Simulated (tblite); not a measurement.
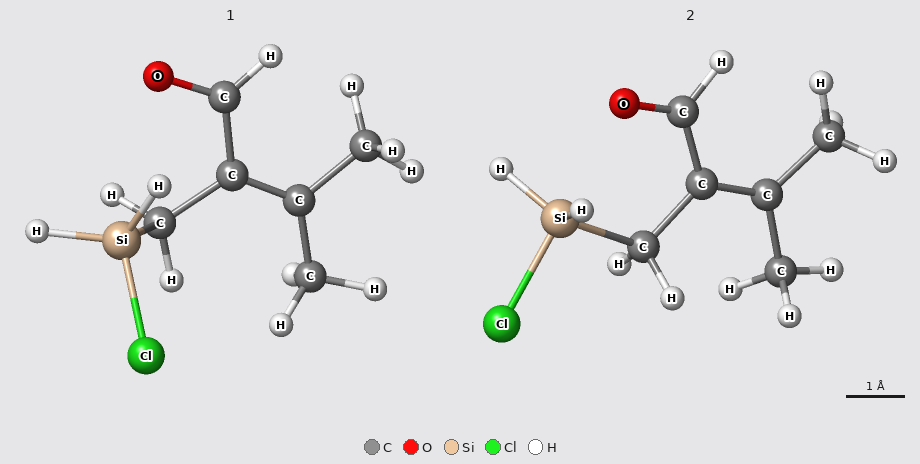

Two geometries of C6H11ClOSi, drawn at one scale. One is the start of a relaxation, the other its converged end. A ball-and-stick model, seen at a tilt.

Method: GFN2-xTB geometry optimisation, gas phase in tblite 0.8.0. 

Q: Which one is relaxed?

A: Structure 2 is the relaxed one. The energy falls by 0.863 eV in 164 geometry steps. The Cl atom moves most after the best rigid fit: 1.97 Å. By element the largest moves are Cl 1.97 Å, H 1.49 Å, C 0.74 Å, O 0.70 Å, Si 0.54 Å. Among the contacts that change: O–Si 2.980 → 2.273 Å, C–Si 3.247 → 2.897 Å, C–O 1.272 → 1.220 Å, C–H 1.136 → 1.089 Å. Bond angles that change, for instance: C–C–C 116.0° → 125.9°, Cl–Si–H 110.3° → 100.6°, C–Si–Cl 108.1° → 99.0°. Among other motions, groups turn about C–Si by about 70°, C–C by about 55°, C–C by about 50°.

A run of the GFN2-xTB geometry optimisation behind this (20 atoms in its input) took 2.3 s on one thread of Intel Xeon at 2.7 GHz, with a peak memory of 0.18 GiB. The host was shared with other jobs.
